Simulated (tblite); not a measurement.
**Geometry relaxation, with input and output: C6H8FNSi2 (part 1 of 4)**

- system: C6H8FNSi2
- method: GFN2-xTB geometry optimisation, gas phase (tblite 0.8.0)

It belongs to a series of runs on one base structure; here: H on C replaced by propynyl.

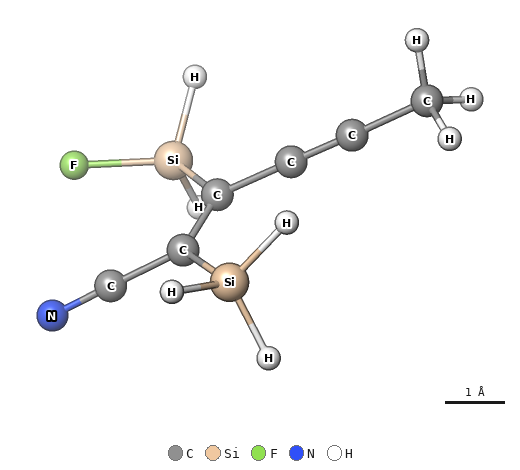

Figure 1. The structure as given in the input (ball-and-stick view, seen at a tilt). Bond lengths as drawn: C–C 1.20 to 1.48 Å, C–H 1.09 to 1.11 Å, C–N 1.17 Å, C–Si 1.83 to 1.85 Å, F–Si 1.69 Å and H–Si 1.47 to 1.49 Å.

The input:
```
{"job": {"kind": "relax", "xc": "GFN2-xTB", "basis": "xTB"}, "charge": 0, "multiplicity": 1}
C      2.451000    -2.094900     1.172300
C      1.519100    -1.110400     0.577000
C      0.784400    -0.295400     0.092200
C     -0.103300     0.695400    -0.533300
Si     0.537800     1.992100    -1.647900
F     -0.372100     3.415000    -1.527400
C     -1.392900     0.624200    -0.253500
Si    -1.990900    -0.701100     0.895000
C     -2.339800     1.548500    -0.811300
N     -3.112600     2.287400    -1.274900
H      3.082500    -1.596900     1.917800
H      1.837700    -2.913400     1.611300
H      3.113200    -2.539100     0.422500
H      1.936800     2.329000    -1.263300
H      0.506700     1.573400    -3.054500
H     -2.631200    -1.771400     0.114400
H     -0.857600    -1.241600     1.684600
H     -2.977700    -0.194500     1.867300
```

The first line tells a small driver script what to run in tblite; the rest is the geometry in Å.

Launched with:
```bash
OMP_NUM_THREADS=1 python <driver script> task.json out
```

Output:
```
step      E/eV     max force
  0    -760.87927    2.889
  1    -761.02236    4.774
  2    -761.14706    3.180
  3    -761.22001    2.571
  4    -761.23472    2.461
  5    -761.28620    0.797
  6    -761.31541    0.444
  7    -761.35939    0.985
  8    -761.37825    0.604
  9    -761.38728    0.256
 10    -761.39555    0.384
 11    -761.40398    0.451
 12    -761.40991    0.317
 13    -761.41411    0.133
 14    -761.41822    0.291
 15    -761.42354    0.410
 16    -761.42928    0.328
 17    -761.43360    0.167
 18    -761.43631    0.126
 19    -761.43842    0.204
 20    -761.44026    0.183
 21    -761.44164    0.096
 22    -761.44250    0.062
 23    -761.44318    0.096
 24    -761.44402    0.109
 25    -761.44512    0.093
 26    -761.44632    0.098
 27    -761.44735    0.101
 28    -761.44818    0.089
 29    -761.44890    0.073
 30    -761.44952    0.053
 31    -761.45009    0.058
 32    -761.45072    0.081
 33    -761.45153    0.108
 34    -761.45249    0.094
 35    -761.45345    0.082
 36    -761.45431    0.073
 37    -761.45511    0.097
 38    -761.45589    0.114
 39    -761.45653    0.082
 40    -761.45703    0.064
 41    -761.45762    0.077
 42    -761.45858    0.094
 43    -761.45998    0.134
 44    -761.46149    0.122
 45    -761.46270    0.065
 46    -761.46364    0.074
 47    -761.46459    0.081
 48    -761.46584    0.099
 49    -761.46715    0.074
 50    -761.46814    0.059
 51    -761.46875    0.055
 52    -761.46927    0.049
 53    -761.46992    0.054
 54    -761.47061    0.057
 55    -761.47113    0.049
 56    -761.47142    0.035
 57    -761.47160    0.033
 58    -761.47180    0.036
 59    -761.47201    0.040
 60    -761.47222    0.039
 61    -761.47239    0.031
 62    -761.47255    0.031
 63    -761.47270    0.034
 64    -761.47283    0.027
 65    -761.47294    0.023
 66    -761.47302    0.018
 67    -761.47307    0.021
 68    -761.47313    0.021
 69    -761.47325    0.037
 70    -761.47346    0.043
 71    -761.47381    0.072
 72    -761.47427    0.072
 73    -761.47483    0.068
 74    -761.47537    0.053
 75    -761.47607    0.074
 76    -761.47691    0.088
 77    -761.47806    0.098
 78    -761.47912    0.130
 79    -761.48042    0.102
 80    -761.48146    0.119
 81    -761.48306    0.067
 82    -761.48462    0.061
 83    -761.48579    0.090
 84    -761.48529    0.178
 85    -761.48705    0.066
 86    -761.48760    0.058
 87    -761.48905    0.139
 88    -761.48973    0.051
 89    -761.49033    0.055
 90    -761.49150    0.071
 91    -761.49223    0.062
 92    -761.49292    0.053
 93    -761.49349    0.054
 94    -761.49382    0.054
 95    -761.49421    0.034
 96    -761.49461    0.040
 97    -761.49497    0.044
 98    -761.49537    0.051
 99    -761.49589    0.047
100    -761.49616    0.073
101    -761.49669    0.048
102    -761.49691    0.054
103    -761.49710    0.028
104    -761.49716    0.028
105    -761.49731    0.030
106    -761.49745    0.046
107    -761.49771    0.063
108    -761.49812    0.083
109    -761.49882    0.084
110    -761.49964    0.085
111    -761.49951    0.185
112    -761.49841    0.305
113    -761.50102    0.065
114    -761.50149    0.042
115    -761.50207    0.053
116    -761.50256    0.103
117    -761.50321    0.076
118    -761.50415    0.071
119    -761.50498    0.085
120    -761.50663    0.173
121    -761.50757    0.132
122    -761.50954    0.086
123    -761.51081    0.079
124    -761.51164    0.075
125    -761.51230    0.066
126    -761.51234    0.142
127    -761.51309    0.059
128    -761.51343    0.043
129    -761.51416    0.050
130    -761.51504    0.087
131    -761.51585    0.052
132    -761.51665    0.045
133    -761.51723    0.114
134    -761.51757    0.048
135    -761.51786    0.035
136    -761.51807    0.055
137    -761.51825    0.041
138    -761.51845    0.041
139    -761.51872    0.050
140    -761.51894    0.047
141    -761.51917    0.038
142    -761.51931    0.031
143    -761.51946    0.029
144    -761.51962    0.032
145    -761.51978    0.031
146    -761.51992    0.029
147    -761.52004    0.026
148    -761.52017    0.030
149    -761.52033    0.038
150    -761.52051    0.043
151    -761.52070    0.036
152    -761.52091    0.055
153    -761.52120    0.037
154    -761.52159    0.051
155    -761.52205    0.038
156    -761.52239    0.041
157    -761.52278    0.051
158    -761.52313    0.058
159    -761.52356    0.050
160    -761.52400    0.040
161    -761.52439    0.061
162    -761.52480    0.058
163    -761.52532    0.062
164    -761.52595    0.060
165    -761.52647    0.045
166    -761.52676    0.087
167    -761.52711    0.055
168    -761.52731    0.033
169    -761.52758    0.031
170    -761.52790    0.044
171    -761.52831    0.074
172    -761.52877    0.085
173    -761.52956    0.071
174    -761.53025    0.092
175    -761.53053    0.078
176    -761.53092    0.131
177    -761.53162    0.047
178    -761.53210    0.046
179    -761.53079    0.350
180    -761.53357    0.055
181    -761.53414    0.054
182    -761.53118    0.385
183    -761.53488    0.037
184    -761.53532    0.038
185    -761.53324    0.389
186    -761.53646    0.050
187    -761.53701    0.051
188    -761.53739    0.182
189    -761.53860    0.074
190    -761.53908    0.049
191    -761.54012    0.085
192    -761.54047    0.077
193    -761.54095    0.055
194    -761.54131    0.031
195    -761.54152    0.030
196    -761.54169    0.043
197    -761.54190    0.052
198    -761.54220    0.053
199    -761.54252    0.046
200    -761.54283    0.042
201    -761.54315    0.038
202    -761.54346    0.046
203    -761.54375    0.060
204    -761.54396    0.059
205    -761.54425    0.050
206    -761.54453    0.030
207    -761.54485    0.038
208    -761.54517    0.079
209    -761.54574    0.117
210    -761.54629    0.111
211    -761.54692    0.057
212    -761.54739    0.057
213    -761.54797    0.060
214    -761.54852    0.080
215    -761.54942    0.084
216    -761.55024    0.063
217    -761.55154    0.098
218    -761.55196    0.102
219    -761.55260    0.049
220    -761.55286    0.125
221    -761.55306    0.059
222    -761.55324    0.055
223    -761.55377    0.037
224    -761.55401    0.040
225    -761.55434    0.048
226    -761.55449    0.045
227    -761.55467    0.038
228    -761.55483    0.025
229    -761.55499    0.033
230    -761.55513    0.030
231    -761.55525    0.029
232    -761.55537    0.028
233    -761.55550    0.032
234    -761.55563    0.036
235    -761.55578    0.036
236    -761.55596    0.031
237    -761.55617    0.038
238    -761.55637    0.044
239    -761.55655    0.040
240    -761.55670    0.042
241    -761.55683    0.039
242    -761.55694    0.025
243    -761.55702    0.016
244    -761.55708    0.014
245    -761.55715    0.022
246    -761.55723    0.028
247    -761.55731    0.027
248    -761.55739    0.024
249    -761.55747    0.019
250    -761.55753    0.026
251    -761.55759    0.019
252    -761.55766    0.011
253    -761.55770    0.010
```

Trajectory as extended XYZ (Å, eV, eV/Å), 45 of the 254 frames kept, from step=0 to step=253:
```
18
Properties=species:S:1:pos:R:3:forces:R:3 step=0 energy=-760.87927
C     2.4510   -2.0949    1.1723   -0.9360   0.2370  -0.2270
C     1.5191   -1.1104    0.5770    1.3130  -0.8910   0.3400
C     0.7844   -0.2954    0.0922   -0.9030   1.5970  -1.2300
C    -0.1033    0.6954   -0.5333    1.9720  -1.7390   1.1980
Si    0.5378    1.9921   -1.6479    0.7730   2.3940  -1.0290
F    -0.3721    3.4150   -1.5274    1.1670  -1.6540  -0.0900
C    -1.3929    0.6242   -0.2535   -2.2630   0.8320  -0.1810
Si   -1.9909   -0.7011    0.8950   -0.7660  -0.9650   1.1510
C    -2.3398    1.5485   -0.8113   -0.5980   0.6220  -0.4760
N    -3.1126    2.2874   -1.2749    1.3300  -1.5050   0.9400
H     3.0825   -1.5969    1.9178   -0.3310  -0.2030  -0.0460
H     1.8377   -2.9134    1.6113    0.5170   0.5620  -0.0470
H     3.1132   -2.5391    0.4225   -0.2330   0.2080  -0.0430
H     1.9368    2.3290   -1.2633   -0.5930   0.0520  -0.0430
H     0.5067    1.5734   -3.0545   -0.2000   0.1360   0.2070
H    -2.6312   -1.7714    0.1144    0.1140   0.0970  -0.0210
H    -0.8576   -1.2416    1.6846   -0.4660   0.1460  -0.1800
H    -2.9777   -0.1945    1.8673    0.1020   0.0740  -0.2210
18
Properties=species:S:1:pos:R:3:forces:R:3 step=6 energy=-761.31541
C     2.4258   -2.0783    1.1561   -0.0540   0.1430  -0.1130
C     1.5405   -1.0950    0.5525    0.3010  -0.1490   0.0140
C     0.8019   -0.2757    0.0619   -0.0990   0.3300  -0.2800
C    -0.0793    0.6766   -0.5092   -0.1780   0.0500   0.0150
Si    0.5781    2.0287   -1.6718    0.1640  -0.3380   0.0250
F    -0.3161    3.3516   -1.5299    0.1610  -0.0220   0.0200
C    -1.4158    0.6212   -0.2394    0.3230  -0.1510   0.1220
Si   -2.0334   -0.7339    0.9342   -0.1660   0.0240   0.0080
C    -2.3214    1.5339   -0.8069    0.1420  -0.2110   0.1490
N    -3.0984    2.2538   -1.2550   -0.0080  -0.1390   0.0600
H     3.0539   -1.6085    1.9143   -0.1050   0.0600   0.0270
H     1.8558   -2.8862    1.6162   -0.0830   0.0940   0.0200
H     3.0922   -2.5211    0.4156   -0.0710   0.0830  -0.1440
H     1.9248    2.3490   -1.2595    0.1750   0.2030   0.0790
H     0.4901    1.5853   -3.0505   -0.0960   0.0420  -0.0990
H    -2.6297   -1.7770    0.1084   -0.0550  -0.1060  -0.0550
H    -0.8850   -1.2378    1.6809   -0.1320  -0.0400   0.0610
H    -2.9926   -0.1803    1.8705   -0.2180   0.1260   0.0920
18
Properties=species:S:1:pos:R:3:forces:R:3 step=12 energy=-761.40991
C     2.4266   -2.0570    1.1370   -0.0090  -0.0040  -0.0070
C     1.5692   -1.0745    0.5237   -0.1580   0.2380  -0.1370
C     0.8375   -0.2522    0.0266    0.1100  -0.1700   0.0890
C    -0.0681    0.6744   -0.5165    0.1200   0.0460  -0.0420
Si    0.6374    1.9949   -1.6857   -0.0170   0.0460  -0.0080
F    -0.2426    3.3294   -1.5231    0.0640   0.0240   0.0060
C    -1.3847    0.5871   -0.1983   -0.0370   0.0460  -0.0350
Si   -2.0896   -0.7393    0.9549    0.0150  -0.0780   0.0700
C    -2.3049    1.4802   -0.7601   -0.0040   0.0370  -0.0460
N    -3.0888    2.1828   -1.2228   -0.0500  -0.0860   0.0610
H     3.0311   -1.5780    1.9101    0.0300  -0.0810  -0.0710
H     1.8189   -2.8409    1.5968    0.0880   0.0430  -0.0500
H     3.0760   -2.4962    0.3777    0.0300  -0.0130   0.1170
H     1.9675    2.4010   -1.2432   -0.0700  -0.0770  -0.0760
H     0.4672    1.5937   -3.0784    0.0740   0.0200   0.0900
H    -2.6521   -1.7963    0.1056   -0.0510   0.0670   0.0670
H    -0.9488   -1.2560    1.7084   -0.0980  -0.0510   0.0880
H    -3.0606   -0.1468    1.8757   -0.0350  -0.0090  -0.1140
18
Properties=species:S:1:pos:R:3:forces:R:3 step=17 energy=-761.43360
C     2.4331   -2.0433    1.1240    0.0610  -0.0360   0.0010
C     1.5864   -1.0549    0.5101    0.1420  -0.0870  -0.0080
C     0.8415   -0.2496    0.0160    0.0130   0.0940  -0.0690
C    -0.0533    0.6812   -0.5285   -0.1110  -0.0040   0.0850
Si    0.6477    2.0040   -1.6901   -0.0210   0.0180   0.0310
F    -0.1997    3.3552   -1.5150   -0.0280   0.0350   0.0010
C    -1.3656    0.5826   -0.1937   -0.0700  -0.0180   0.0220
Si   -2.0940   -0.7400    0.9667    0.0030   0.0560  -0.0400
C    -2.3023    1.4617   -0.7469   -0.0620  -0.0040  -0.0210
N    -3.1231    2.1307   -1.1943   -0.0440   0.0040   0.0110
H     3.0490   -1.5776    1.8906   -0.0030   0.0070   0.1010
H     1.8127   -2.8191    1.5686    0.0240  -0.0560   0.0950
H     3.0951   -2.4993    0.3918    0.0240  -0.0160  -0.1190
H     1.9798    2.3891   -1.2650    0.1010  -0.0290   0.0050
H     0.4920    1.5965   -3.0739    0.0050  -0.0010  -0.0750
H    -2.6905   -1.7816    0.1307   -0.0150  -0.0210  -0.0410
H    -1.0092   -1.2939    1.7704   -0.0120   0.0000   0.0480
H    -3.1084   -0.1354    1.8268   -0.0090   0.0590  -0.0280
18
Properties=species:S:1:pos:R:3:forces:R:3 step=23 energy=-761.44318
C     2.4499   -2.0448    1.1177   -0.0080   0.0290  -0.0200
C     1.6093   -1.0512    0.4943    0.0130  -0.0440   0.0470
C     0.8569   -0.2433    0.0111   -0.0800   0.0510   0.0110
C    -0.0552    0.6859   -0.5201   -0.0300  -0.0060   0.0040
Si    0.6516    2.0099   -1.6875   -0.0030  -0.0340   0.0280
F    -0.1849    3.3698   -1.5118    0.0040  -0.0250  -0.0010
C    -1.3698    0.5796   -0.1904    0.0330  -0.0100  -0.0100
Si   -2.1041   -0.7406    0.9700   -0.0130   0.0520  -0.0440
C    -2.3192    1.4504   -0.7427    0.0280  -0.0220   0.0140
N    -3.1527    2.1103   -1.1806    0.0010  -0.0230   0.0170
H     3.0550   -1.5817    1.8973    0.0340   0.0030  -0.0260
H     1.8268   -2.8161    1.5721    0.0240  -0.0190  -0.0170
H     3.1070   -2.5023    0.3789    0.0220   0.0010   0.0130
H     1.9997    2.3705   -1.2764    0.0010  -0.0270   0.0030
H     0.5041    1.6030   -3.0771   -0.0160   0.0230   0.0140
H    -2.7071   -1.7777    0.1317    0.0100  -0.0250  -0.0330
H    -1.0455   -1.3040    1.8045   -0.0090   0.0310  -0.0050
H    -3.1306   -0.1115    1.7972   -0.0100   0.0470   0.0050
18
Properties=species:S:1:pos:R:3:forces:R:3 step=29 energy=-761.44890
C     2.4670   -2.0431    1.1100    0.0090  -0.0090   0.0060
C     1.6123   -1.0537    0.4985   -0.0140   0.0160   0.0090
C     0.8511   -0.2414    0.0339    0.0310  -0.0650   0.0120
C    -0.0575    0.6831   -0.5097    0.0500  -0.0010   0.0010
Si    0.6566    2.0016   -1.6770    0.0120  -0.0170  -0.0180
F    -0.1756    3.3647   -1.5069    0.0160  -0.0090   0.0360
C    -1.3721    0.5745   -0.1925    0.0090   0.0200  -0.0140
Si   -2.1282   -0.7304    0.9598   -0.0150  -0.0420   0.0490
C    -2.3262    1.4385   -0.7396   -0.0170   0.0410  -0.0480
N    -3.1762    2.0865   -1.1630   -0.0150   0.0130  -0.0100
H     3.0779   -1.5794    1.8857   -0.0020   0.0030  -0.0240
H     1.8550   -2.8239    1.5645    0.0250   0.0070  -0.0030
H     3.1263   -2.4980    0.3703   -0.0160   0.0440  -0.0170
H     2.0158    2.3367   -1.2793   -0.0210  -0.0050   0.0190
H     0.4999    1.6199   -3.0721   -0.0200  -0.0180   0.0080
H    -2.7062   -1.7805    0.1157   -0.0060   0.0280   0.0200
H    -1.0825   -1.2831    1.8173    0.0030   0.0090   0.0010
H    -3.1459   -0.0660    1.7726   -0.0280  -0.0140  -0.0260
18
Properties=species:S:1:pos:R:3:forces:R:3 step=34 energy=-761.45249
C     2.4831   -2.0429    1.1056    0.0160   0.0160  -0.0080
C     1.6151   -1.0572    0.5115   -0.0120  -0.0080  -0.0060
C     0.8462   -0.2542    0.0466   -0.0360   0.0510  -0.0230
C    -0.0530    0.6769   -0.5009   -0.0720  -0.0230  -0.0320
Si    0.6629    1.9882   -1.6731   -0.0030   0.0090   0.0130
F    -0.1594    3.3555   -1.4844    0.0120  -0.0070   0.0280
C    -1.3727    0.5782   -0.1990   -0.0340  -0.0130   0.0160
Si   -2.1438   -0.7219    0.9611    0.0280   0.0730  -0.0520
C    -2.3276    1.4409   -0.7536    0.0190  -0.0430   0.0580
N    -3.1980    2.0752   -1.1565    0.0380   0.0130  -0.0390
H     3.0991   -1.5738    1.8715    0.0240  -0.0050   0.0430
H     1.8846   -2.8325    1.5601    0.0330  -0.0180   0.0140
H     3.1373   -2.4772    0.3513    0.0110  -0.0160  -0.0330
H     2.0217    2.3117   -1.2714    0.0240   0.0040   0.0020
H     0.4865    1.6207   -3.0688   -0.0090  -0.0240   0.0000
H    -2.7119   -1.7731    0.1131   -0.0090   0.0050   0.0200
H    -1.1044   -1.2666    1.8317   -0.0100   0.0140   0.0020
H    -3.1744   -0.0418    1.7435   -0.0210  -0.0290  -0.0030
```

The GFN2-xTB geometry optimisation behind this (18 atoms in its input) took 4.2 s on one thread of Arm Neoverse N1, with a peak memory of 0.18 GiB. The host was shared with other jobs.
